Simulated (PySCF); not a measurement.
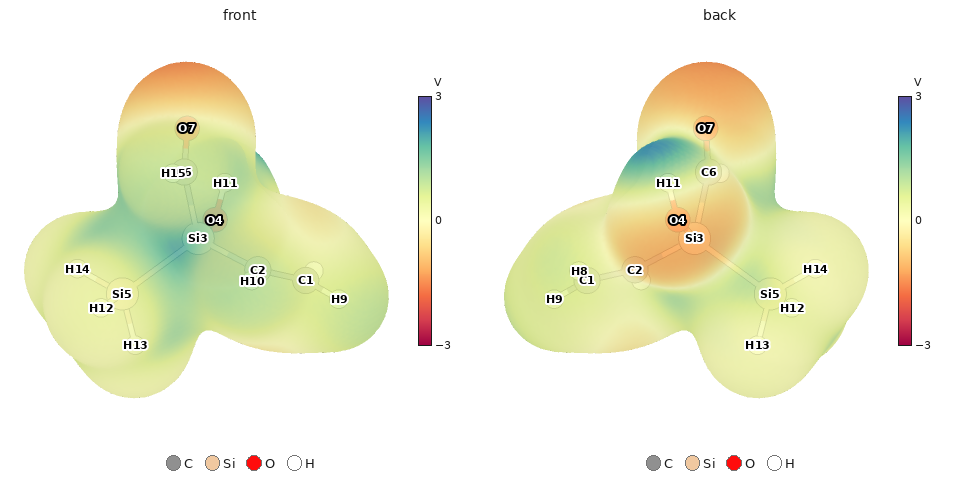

Figure 1: C₃H₈O₂Si₂. The electrostatic potential painted on the density surface at 0.002 e/bohr³, seen from the front and from behind; red is negative and blue positive.

Geometry: GFN2-xTB.

All numbers below come from B3LYP/def2-SVPD, SCF density, gas phase (PySCF 2.14.0).

Input file:

```
{"job": {"kind": "uv", "xc": "B3LYP", "basis": "def2-SVPD", "nstates": 8, "ntriplets": 3}, "charge": 0, "multiplicity": 1}
C     -1.316162    -1.904619     1.139011
C     -1.151847    -1.040064     0.148724
Si     0.187261     0.297231     0.108804
O      1.003904     0.374355     1.516829
Si     1.750222     0.064278    -1.578124
C     -0.807815     1.938936     0.002270
O     -0.704640     2.781458     0.863631
H     -0.687300    -1.880223     2.014131
H     -2.075793    -2.671330     1.123566
H     -1.805019    -1.116908    -0.712968
H      0.755905     1.021261     2.176686
H      1.105412     0.130665    -2.894807
H      2.439469    -1.225702    -1.502046
H      2.779702     1.107638    -1.566431
H     -1.477713     2.131016    -0.861188
```

Command:

```sh
OMP_NUM_THREADS=1 python probes_run.py task.json out
```

### Describe the electrostatic potential map.

The most negative region (about −1.4 V, or −32 kcal/mol for a unit charge) lies over O7, the most positive (about +2.2 V, or +51 kcal/mol for a unit charge) over H11. O7 is a likely acceptor of a hydrogen bond.

### What dipole moment does the calculation give?

Its dipole moment is 2.04 D.

Timing: the TDDFT B3LYP/def2-SVPD run behind this (15 atoms in its input) needed 46 s on one thread of Arm Neoverse V2, with a peak memory of 0.88 GiB. The host was shared, so the time is rough.
